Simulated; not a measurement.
# AlClH$_{2}$O$_{2}$Si: what the fields show

```xyz
7

Al   -0.9889    1.4165    0.0678
Cl   -1.4765   -0.2925   -1.0915
O    -1.4409    1.2847    1.8181
O    -2.5715    2.5356    0.1496
Si   -2.7841    2.1930    1.9279
H    -3.1473    3.0176   -0.4604
H     0.2964    2.2447   -0.3048
```

Geometry: r2SCAN-D4/def2-SVP.

These are results of an electronic-structure code, isolated molecule in a Gaussian basis; Kohn-Sham density functional theory, functional PBE0, not measurements.

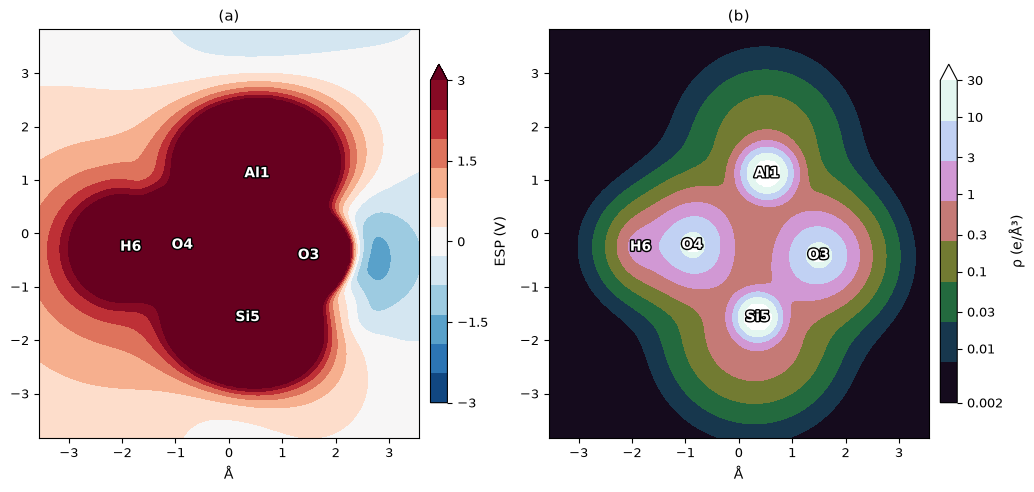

Figure 1. (a) electrostatic potential; (b) total electron density on the plane of atoms Al1, O3 and Si5.

**Interpret the plot.**

- The plane passes through Al, O, Si and H nuclei.
- Si–O (1.63 Å): ρ is about 1.2 e/Å³ halfway.
- Al–O (1.81 Å): ρ at the midpoint is about 0.7 e/Å³.
- Al–Si (2.70 Å): ρ is about 0.4 e/Å³ halfway, with its minimum of 0.32 e/Å³ about 0.9 Å from Al.
- O–H (0.97 Å): the density is about 3.7 e/Å³ at the midpoint.
- Si–O (1.82 Å): the density is about 0.77 e/Å³ at the midpoint.
- In this plane, outside the dense part of the molecule, the potential is most negative (−1.5 V) near O3.

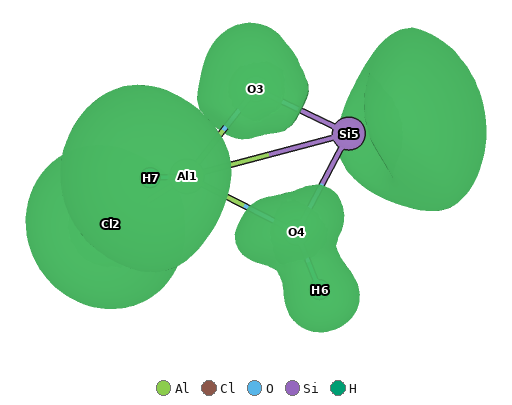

Figure 2. Isosurface of the electron localisation function at 0.75 (green), seen across its widest extent. Core shells and regions of very low density are left out.

**What do the ELF domains correspond to?**

The ELF exceeds this value in one region around a hydrogen nucleus, one region on Cl in which the atom's valence shell and bonds are merged, one lobe on Si, pointing away from the bonds (lone pairs), one region wrapped around O (its valence shell) and one joined region spread over several atoms (H, O), in which their bonds and any lone pairs are merged. Along the contacts the grid gives the following. Si–O (1.63 Å): the ELF peaks at about 0.85 between the atoms, as expected for a polar covalent bond. Al–O (1.81 Å): the ELF peaks at about 0.90 in the valence shell of O, 0.7 Å from its nucleus, and is about 0.45 at the midpoint.

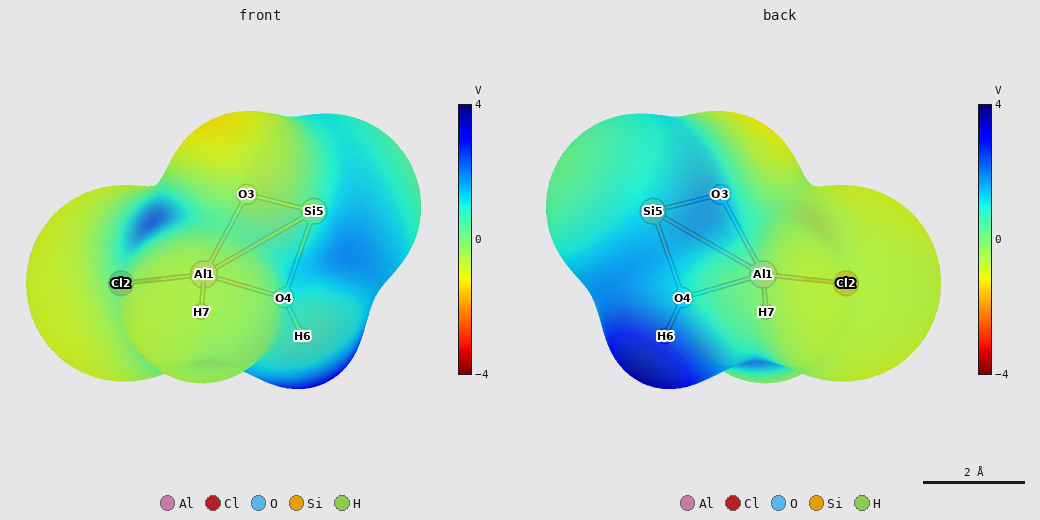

Figure 3. The molecular electrostatic potential painted on the density surface at 0.002 e/bohr³, seen from the front and from behind; red is negative and blue positive.

**Describe the electrostatic potential map.**

The most negative region (about −1.2 V, or −28 kcal/mol for a unit charge) lies over O3, the most positive (about +3.7 V, or +85 kcal/mol for a unit charge) over H6. O3 is a likely acceptor of a hydrogen bond.

The run behind this (7 atoms in its input) took 37 s on one thread of AMD EPYC (Zen 3). The command was `dft run input.yaml --threads 1 --pin off --max-ram 2610MiB --events-out events.jsonl --progress --plain --runs-dir runs`. The host was shared with other jobs. The program was a development build.
